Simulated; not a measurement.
# A convergence test on SnI2 (1T monolayer): k mesh of the hybrid

Wanted: the cheapest k mesh of the hybrid that holds the HSE06 gap of SnI2 (1T monolayer).

Calculated with the unnamed code; DFT, HSE06, plane waves, PAW.

### Step 1. The structure

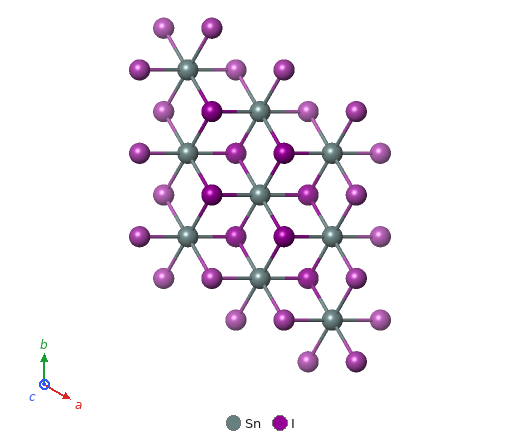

The starting structure, seen from above (tin teal, iodine purple). 2×2×1 cells are drawn. Some periodic images of atoms are drawn too.

The cell holds 3 atoms: 1 Sn and 2 I. Its edges and angles: a = 4.575 Å, b = 4.575 Å, c = 30.510 Å, α = 90.0°, β = 90.0°, γ = 120.0°. Vacuum lies along c.

The structure was relaxed with PBE. The runs that relaxed it are not among those shown. Spin-orbit coupling is left out unless a step names it. The default PAW set here is soft_2. Its files were made with PBE. The Coulomb interaction is cut off across the vacuum.

### Step 2. k mesh of the hybrid: 3×3×1

input.yaml

```yaml
crystal:
  lattice:
    - [4.5754504877, 0.0, 0.0]
    - [-2.2877252439, 3.9624563561, 0.0]
    - [0.0, 0.0, 30.5097945232]
  atoms:
    - { symbol: Sn, position: [0.0, 0.0, 0.2949872374] }
    - { symbol: I, position: [0.3333333333, 0.6666666667, 0.3554831171] }
    - { symbol: I, position: [0.6666666667, 0.3333333333, 0.2344913577] }
  periodic: [true, true, false]
kpoints:
  mp_grid: { grid: [3, 3, 1] }
  band_path:
    path:
      - [0.0, 0.0, 0.0]
      - [0.5, 0.0, 0.0]
      - [0.3333333333, 0.3333333333, 0.0]
      - [0.1333333333, 0.1333333333, 0.0]
      - [0.05, 0.0, 0.0]
    npoints: 1
hamiltonian:
  xc: hse06
scf:
  occupations: { method: fixed }
  n_extra_bands: 5
output:
  eigenvalues: true
```

Launch:

```
$ dft run input.yaml --threads 3 --pin off --max-ram 92160MiB --backend cuda --events-out ev --progress --plain --runs-dir out --devices 1 --max-vram 13GiB  # rebuilt from the run's record
```

Numbers of over 12 decimals in the logs are rounded to 6 here.

The log of the run:

```text
scf.n_extra_bands = 5 over 24 filled bands (N_el = 48.0): the run solves 29 bands
GPUs: using 1 of 1 available (devices: 1).
Engine: dft, x86_64-unknown-linux-gnu
Pseudopotentials: kind: paw
Pseudopotential: Sn, paw, valence charge 14, recommended cutoff 420 eV (normal), Sn.paw
Pseudopotential: I, paw, valence charge 17, recommended cutoff 420 eV (normal), I.paw
Functional definition: HSE06
  parameter a = 0.25
  parameter omega = 0.11/bohr
  exchange = pbe_x - a*pbe_x_sr(omega) + a*exact_x_sr(omega)
  correlation = pbe_c
davidson cushion auto → on  (no smearing: the cushion is to keep the highest requested band from converging to the state above it; pin scf.eigensolver.cushion to override)
device memory: the entry about to start is reckoned to put 4.2 GiB on a device that reports 55.9 GiB free (of which the cap on the GPU budget leaves the run 13.0 GiB)
GPU FFT provider: cuFFT
GPU libraries: cuBLAS 13.8.2, cuFFT 12.4.0, cuSOLVER 12.3.4
Crystal: 3 atoms, lattice volume = 553.143 Å³
Basis set: ecut = 420 eV, 10871 PW (Γ)
Bands: 29, of which v1, the nominal top of the filled ones, is band 24 counted from 1 (23 counted from 0)
Symmetry: 12 space group operations
Space group: P-3m1 (ITA 164), of the structure as read, at distance tolerance 8.2e-5 Å
k-points: 3 of 9
Non-local potential: Sn, projectors of the file, l = 0: 2, l = 1: 2, l = 2: 2, l = 3: 2
Non-local potential: I, projectors of the file, l = 0: 2, l = 1: 2, l = 2: 2, l = 3: 2
PAW form: soft (Blöchl's): semilocal exchange-correlation on the pseudo side does not see the compensation charge
PAW frozen core: Sn, regenerated for the run's functional, and the local potential with it (the file was generated under x = pbe(κ = 0.804, μ = 0.219515), c = pbe(β = 0.066725))
PAW frozen core: I, regenerated for the run's functional, and the local potential with it (the file was generated under x = pbe(κ = 0.804, μ = 0.219515), c = pbe(β = 0.066725))
PAW one-centre angular grid: Sn, 590 points (default); XC on 64 Gauss nodes
PAW one-centre angular grid: I, 590 points (default); XC on 96 Gauss nodes
Initial density: superposition of atomic densities (neutral atoms: chi_scale 0, normalization atom), corrected by the library's trained network
Initial wavefunctions: pseudopotential atomic-orbital guess
GPU buffer pool allocated for 221184 grid points (all kernels)
GPU transforms: local potential and band sums: pruned to the plane-wave sphere, on 30×30×216
Functional: x = pbe(κ = 0.804, μ = 0.219515), c = pbe(β = 0.066725), warm-up for x = pbe(κ = 0.804, μ = 0.219515) + 0.25 (exact − pbe) at short range (hse, ω = 0.207870 Å⁻¹), c = pbe(β = 0.066725); HSE06 as pw.x's `hse` composes it (authors' and Libxc's form: `xc: wpbeh`)
SCF iter   1: F=—  HF=-21051.626181 eV  |F-HF|=—  |Δ(HF+E_count)|=         —  Δρ=6.43e-4  dr2=1.01e-2  ethr=1.77e-3  ⟨swp⟩=17.7  Hψ=430  notcnv=0
preconditioner: auto → none  [insulator: Δε(μ)=2.130 eV  Ē_g=8.696 eV  n_scr=70 (ndim 8)  ℏωp=6.7 eV  f_vac=0.756]
SCF iter   2: F=—  HF=-21051.627399 eV  |F-HF|=—  |Δ(HF+E_count)|=   1.22e-3  Δρ=4.72e-4  dr2=6.20e-3  ethr=2.11e-5  ⟨swp⟩=7.3  Hψ=305  notcnv=0  defer=3
iter 3 solved again at ethr=3.94e-7 eV; its pass at ethr=1.29e-5 eV (dr2=1.89e-4 eV) is discarded
SCF iter   3: F=-21051.626518 eV  HF=-21051.626174 eV  |F-HF|=3.44e-4  |Δ(HF+E_count)|=   1.23e-3  Δρ=1.60e-4  dr2=1.96e-4  ethr=3.94e-7  ⟨swp⟩=4.7  Hψ=488  notcnv=0
SCF 1 stopped early in 3 iterations: F = -21051.626518 eV  dr2 = 1.96e-4
  greatest PAW one-centre occupation: 0.999 electrons in one spin orbital (limit 2), on the I atom at site 2 (counted from 0), in its partial waves of l = 2
device memory: the entry about to start is reckoned to put 5.2 GiB (of the 5.3 GiB reckoned in all, the device holds 0.1 GiB already) on a device that reports 55.9 GiB free (of which the cap on the GPU budget leaves the run 12.9 GiB)
GPU FFT provider: cuFFT
GPU libraries: cuBLAS 13.8.2, cuFFT 12.4.0, cuSOLVER 12.3.4
[...]
Frozen-core exchange: fock
SCF iter   1: F=—  HF=-21065.007300 eV  |F-HF|=—  |Δ(HF+E_count)|=         —  Δρ=1.62e-3  dr2=3.38e-2  ethr=4.09e-6  ⟨swp⟩=11.0  Hψ=449  notcnv=0
preconditioner: auto → none  [insulator: Δε(μ)=2.877 eV  Ē_g=9.896 eV  n_scr=70 (ndim 8)  ℏωp=6.7 eV  f_vac=0.756]
SCF iter   2: F=—  HF=-21065.000096 eV  |F-HF|=—  |Δ(HF+E_count)|=   7.20e-3  Δρ=7.60e-4  dr2=1.31e-2  ethr=4.09e-6  ⟨swp⟩=5.3  Hψ=320  notcnv=0
SCF iter   3: F=—  HF=-21064.997672 eV  |F-HF|=—  |Δ(HF+E_count)|=   2.42e-3  Δρ=3.33e-4  dr2=1.83e-3  ethr=4.09e-6  ⟨swp⟩=4.7  Hψ=292  notcnv=0
SCF iter   4: F=—  HF=-21065.004634 eV  |F-HF|=—  |Δ(HF+E_count)|=   6.96e-3  Δρ=2.81e-4  dr2=6.43e-4  ethr=1.86e-6  ⟨swp⟩=5.0  Hψ=312  notcnv=0
SCF iter   5: F=—  HF=-21065.004466 eV  |F-HF|=—  |Δ(HF+E_count)|=   1.69e-4  Δρ=7.65e-5  dr2=4.01e-5  ethr=1.25e-6  ⟨swp⟩=4.7  Hψ=216  notcnv=0  defer=1
SCF iter   6: F=-21065.004539 eV  HF=-21065.004544 eV  |F-HF|=4.56e-6  |Δ(HF+E_count)|=   7.80e-5  Δρ=3.17e-5  dr2=7.45e-6  ethr=6.59e-8  ⟨swp⟩=6.0  Hψ=269  notcnv=0  defer=1
SCF 2 stopped early in 6 iterations: F = -21065.004539 eV  dr2 = 7.45e-6
hybrid outer 1: dexx = +7.632e-3 eV, tail = 7.28e-5 eV
GPU FFT provider: cuFFT
GPU libraries: cuBLAS 13.8.2, cuFFT 12.4.0, cuSOLVER 12.3.4
GPU buffer pool allocated for 221184 grid points (all kernels)
GPU transforms: local potential and band sums: pruned to the plane-wave sphere, on 30×30×216
Exchange kernel: α = 0.2500, screened, ω = 0.2079 Å⁻¹, Wigner–Seitz truncation, v(0) = 1017.3614 eV·Å³, q-mesh 3×3×1, nearest image of the exchange supercell L = 13.73 Å, pair-density grid 27×27×216, without the augmentation charges, whose exchange is taken in its separable form by FFT convolution over the k-point mesh (the finest that the files' search goes to), smooth part of the exact exchange by density-matrix convolution in up to 4.89 GiB of GPU memory as planned if the GPU has room (build and FFT work areas not counted)
Frozen-core exchange: fock
SCF iter   1: F=—  HF=-21065.004198 eV  |F-HF|=—  |Δ(HF+E_count)|=         —  Δρ=1.32e-5  dr2=1.94e-6  ethr=7.58e-7  ⟨swp⟩=4.0  Hψ=210  notcnv=0
preconditioner: auto → none  [insulator: Δε(μ)=2.834 eV  Ē_g=9.878 eV  n_scr=70 (ndim 8)  ℏωp=6.7 eV  f_vac=0.757]
SCF iter   2: F=—  HF=-21065.004199 eV  |F-HF|=—  |Δ(HF+E_count)|=   1.00e-6  Δρ=6.30e-6  dr2=2.75e-7  ethr=3.83e-9  ⟨swp⟩=5.0  Hψ=310  notcnv=0
iter 3 solved again at ethr=3.64e-11 eV; its pass at ethr=4.80e-10 eV (dr2=1.75e-8 eV) is discarded
SCF iter   3: F=-21065.004199 eV  HF=-21065.004199 eV  |F-HF|=3.27e-10  |Δ(HF+E_count)|=   6.97e-8  Δρ=2.34e-6  dr2=2.83e-8  ethr=3.64e-11  ⟨swp⟩=3.7  Hψ=458  notcnv=0
SCF 3 converged in 3 iterations: F = -21065.004199 eV  dr2 = 2.83e-8
hybrid outer 2: dexx = +7.842e-7 eV, tail = 8.83e-8 eV, Δε = 3.12e-3 eV (about 1.88e-4 eV left of the loop's levels)
device memory: the entry about to start is reckoned to put 1.5 GiB on a device that reports 57.9 GiB free (of which the cap on the GPU budget leaves the run 13.0 GiB)
NSCF: frozen V_eff on 5 k-points
hybrid SCF converged: 2 outer / 9 inner (+3 warm-up), last move |dexx| = 7.84e-7 eV, tail = 8.83e-8 eV
Stability not checked: this state was not tested for a lower state beside it, because the functional holds exact exchange (a hybrid, or Hartree-Fock), whose exchange loop this test does not read (fock_operator; see scf.lower_state_search)
Free energy (F): -21065.004199 eV
Frozen-core exchange: fock
Harris-Foulkes:  -21065.004199 eV  (|F-HF|=3.27e-10)
Internal energy: -21065.004199 eV  (E = F + TS)
E sigma→0 (E₀):  -21065.004199 eV
Fermi energy:    -6.623079 eV
--- Per-component energies (eV) ---
  E_band       = -1557.840524
  E_kinetic    = 558.905296
  E_local      = -71288.626892  (includes V_loc(G=0)·N_el)
  E_nonlocal   = -217.041466
  E_hartree    = 35510.958438
  E_xc         = -506.851038
  E_vxc        = -282.172108  (∫ρ·V_xc dr)
  E_exx        = -136.192606  (= α·E_x^exact, valence–valence)
  E_paw        = -13772.018441  (= ΣΔE_a)
  E_vpaw       = -1078.440222  (= ΣTr[D̂ρ^β])
  E_aug_tail   = -0.000015  (compensation charges beyond the density's cutoff)
  E_ewald      = 28786.318694
  E_core_change = -0.456169  (= ΣΔE_core)
  E_smearing   = -0.000000  (= −TS)
  E_closure    = -0.000000  (closes the sum)
  Σ components = -21065.004199   (vs F -21065.004199, Δ=0.00e0)
--- Band table (eV) ---
  k-point 0: bands = [... 20 lower, -7.8707, -7.6964, -7.6964, -6.8801, -3.7886, -2.9222, -2.9222, -0.4672, ... 1 higher]
  k-point 1: bands = [... 20 lower, -8.6565, -7.9443, -7.7327, -6.8510, -3.0339, -2.2999, -2.0107, -0.3135, ... 1 higher]
  k-point 2: bands = [... 20 lower, -9.3433, -8.0090, -8.0090, -6.6231, -2.2559, -2.2559, -1.7324, 1.0441, ... 1 higher]
  the weakly bound empty levels are not read free of the cell's end (exact_exchange)
```

Elapsed: 19 s, on 1 × NVIDIA H100 80GB HBM3 (shared by 6 runs) with 3 threads of AMD EPYC 7R13 (Zen 3), shared host; peak memory 1.6 GiB; 26 s of CPU time.

In the SCF lines HF is the Harris–Foulkes energy and dr2 the Hartree energy of the density residual, in eV; the loop may stop once dr2 is under the threshold and the program's other checks hold. Hψ counts applications of the Hamiltonian.

Numbers from this step:

| Item | Value |
| --- | --- |
| gap | 2.708 eV |
| valence top at | k = (0.133, 0.133, 0.000) |
| conduction bottom at | Γ |
| least direct gap | 3.091 eV |
| exact-exchange fraction | 0.25 |

The gap is indirect, with the least direct gap 0.38 eV higher.

### Step 3. k mesh of the hybrid: 6×6×1

input.yaml: that of step 2 with these lines changed.

```diff
@@ -11,3 +11,3 @@
 kpoints:
-  mp_grid: { grid: [3, 3, 1] }
+  mp_grid: { grid: [6, 6, 1] }
   band_path:
```

The log of the run:

```text
[...]
GPUs: using 1 of 1 available (devices: 1).
[...]
GPU FFT provider: cuFFT
GPU libraries: cuBLAS 13.8.2, cuFFT 12.4.0, cuSOLVER 12.3.4
Crystal: 3 atoms, lattice volume = 553.143 Å³
Basis set: ecut = 420 eV, 10871 PW (Γ)
Bands: 29, of which v1, the nominal top of the filled ones, is band 24 counted from 1 (23 counted from 0)
Symmetry: 12 space group operations
[...]
k-points: 7 of 36
[...]
k-point 0: bands = [... 20 lower, -7.8691, -7.6944, -7.6944, -6.8877, -3.8016, -2.9254, -2.9254, -0.4660, ... 1 higher]
  k-point 1: bands = [... 20 lower, -8.2230, -8.0151, -7.6371, -6.5351, -3.3062, -2.7192, -2.6649, -0.2067, ... 1 higher]
  k-point 2: bands = [... 20 lower, -8.6574, -7.9476, -7.7322, -6.8556, -3.0427, -2.3013, -2.0145, -0.3203, ... 1 higher]
  k-point 6: bands = [... 20 lower, -9.3499, -8.0126, -8.0126, -6.6275, -2.2602, -2.2602, -1.7347, 1.0408, ... 1 higher]
  the weakly bound empty levels are not read free of the cell's end (exact_exchange)
[key lines of the parts left out:]
Free energy (F): -21064.994098 eV
Fermi energy:    -6.535057 eV
```

Wall time 33 s (1 × NVIDIA H100 80GB HBM3 (shared by 6 runs) with 3 threads); peak memory 2 GiB; 51 s of CPU time.

This step gave:

```yaml
gap: 2.703 eV
valence_top_at: k = (0.133, 0.133, 0.000)
conduction_bottom_at: Γ
least_direct_gap: 3.086 eV
```

The gap is 2.703 eV, −0.005 eV from the run before at this level.

### Step 4. The series

Differences are against the last row; a negative gap means that bands overlap, and a run with a band path holds that path's time. Times are wall times on 1 × NVIDIA H100 80GB HBM3 (shared by 6 runs) with 3 threads of AMD EPYC 7R13 (Zen 3), shared host, good to a factor of about two.

```tsv
k mesh of the hybrid	gap (eV)	direct gap (eV)	gap error (eV)	energy error (meV/atom)	irreducible k	time
3×3×1	2.708	3.091	+0.005	−3.4	3	19 s
6×6×1	2.703	3.086	+0.000	+0.0	7	33 s
```

### Step 5. Results

| Quantity | Value |
| --- | --- |
| 3×3×1 | 2.708 eV |
| 6×6×1 | 2.703 eV |

What this shows: The gap holds to 0.02 eV from 3×3×1 on, the cheapest setting tried. At 3×3×1 the gap is off by +0.005 eV and the energy by −3 meV/atom. The gap is read over the mesh and added points near the edges, so meshes differ mainly through the density and, for a hybrid, the exchange operator.

[Paths, hosts, dates, memory and timing lines, banners, echoed tables and standing remarks are left out of the program output.]

[Logs are printed without paths, hosts, clocks, repeated set-up lines and the standing remarks that a program may print on its own settings, such as how far it seeks lower states.]

[Runs of the session that timed out or met a known fault of the program may be left out.]

[Cells called generated may have been cut or substituted from an entry of the Crystallography Open Database or the Materials Project.]

[Hosts, paths, dates, database ids (printed as entryN), source tags and the programs' standing remarks are cut or masked in the printed files.]
